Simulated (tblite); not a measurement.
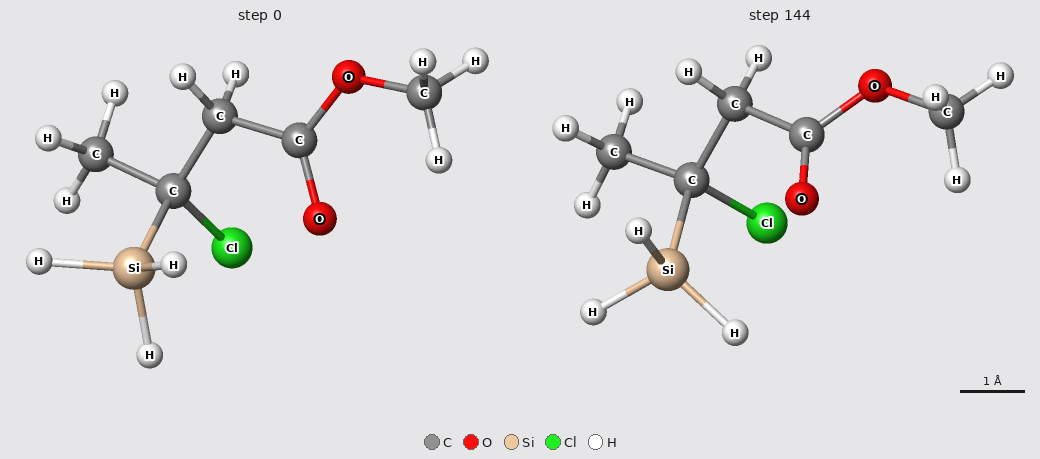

The structure of C$_{5}$H$_{11}$ClO$_{2}$Si before (left) and after (right) a relaxation, at one scale.

A ball-and-stick model, seen at a tilt.

Level of theory: tblite, GFN2-xTB geometry optimisation, gas phase. 

Question: Describe what moved and what it gained.

Answer: Over 144 geometry steps the energy falls by 1.024 eV. The atom that moves furthest after the best rigid fit is an H atom (1.29 Å). Largest moves by element: H 1.29 Å, O 1.06 Å, Cl 0.46 Å, C 0.44 Å, Si 0.24 Å. Among the contacts that change: O–Si 3.028 → 2.550 Å, C–Si 1.835 → 1.934 Å, C–O 1.277 → 1.209 Å, C–O 1.377 → 1.324 Å. Bond angles that change, for instance: H–Si–H 107.1° → 118.4°, C–Si–H 115.8° → 108.5°, C–C–Cl 113.6° → 106.3°. Groups turn about C–O by about 45°, C–C by about 45°, C–Si by about 45°.

The GFN2-xTB geometry optimisation behind this (20 atoms in its input) took 2.4 s of wall time on one thread of Arm Neoverse N1, with a peak memory of 0.18 GiB. The host was shared, so the time is rough.
